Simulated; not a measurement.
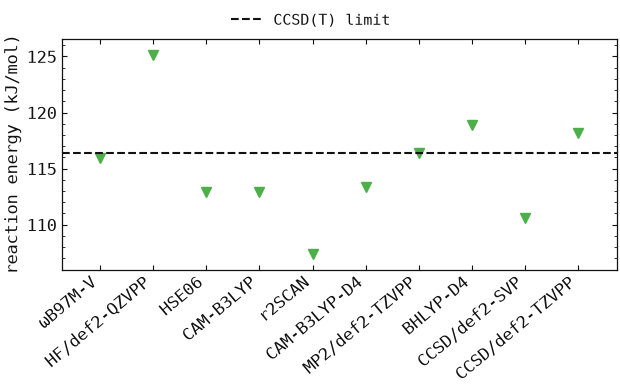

Electronic reaction energy of C₂H₇NSi (C1C[SiH2]N1) → C₂H₇NSi (CN1C[SiH2]1) (SMILES in brackets) at several levels (functionals in def2-TZVPP unless a basis is named), isolated molecules at PBE0-D4 triple-zeta geometries, minima by their frequencies, no zero-point or thermal terms. The line is frozen-core CCSD(T) at the basis limit (MP2 extrapolated from triple and quadruple zeta, plus CCSD(T) less MP2 in a smaller set). No dispersion term is added to HSE06, CAM-B3LYP and r2SCAN. The distance of MP2/def2-TZVPP, CCSD/def2-SVP and CCSD/def2-TZVPP to the limit includes basis error.

### What range do the values span, the line included?

From 107.4 kJ/mol (r2SCAN) to 125.1 kJ/mol (HF/def2-QZVPP).

### Which level comes closest to the line (CCSD(T) limit), and which misses most?

Closest MP2/def2-TZVPP (116.4 kJ/mol), against 116.4 kJ/mol; farthest r2SCAN (107.4 kJ/mol).
